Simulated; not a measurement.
# O on Ti(0001): the work function

The potential energy of an electron, averaged over planes parallel to the surface, for a clean slab of Ti(0001) and one with O on its upper face (PBE). Zero is each slab's Fermi level.

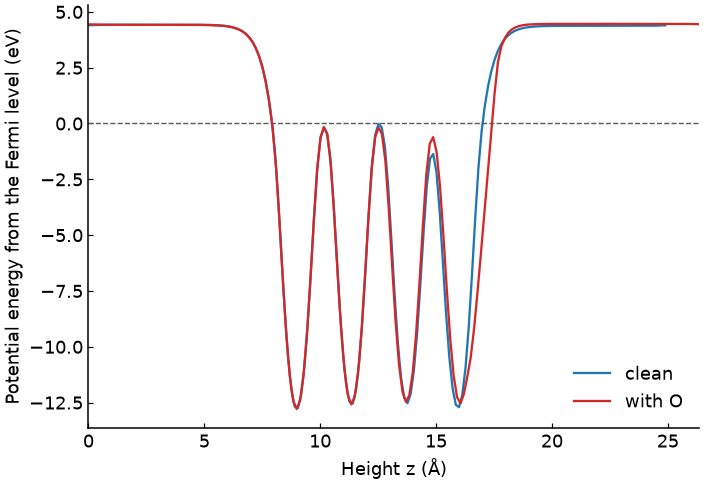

There is one O atom to 15.1 Å² of surface. O raises the work function of the covered face from 4.37 to 4.46 eV; the bare lower face of the same slab stays at 4.42 eV. A rise means that the layer carries a dipole with its negative end outwards, of 0.01 e Å for each adsorbate. The slopes at the cell's edges are the counter-step of the dipole correction.

Unless a measurement is named, the values are calculated.

Wall times of the underlying runs (PBE, cutoff 420 eV), all on 4 threads of Arm Neoverse V2, shared host:

| run | formula | atoms | k-mesh | wall time |
| --- | --- | --- | --- | --- |
| relaxation of atoms | Ti | 4 | 12×12×1 | 8.4 s |
| relaxation of atoms and DOS | Ti8O | 18 | 6×6×1 | 4.1 min |
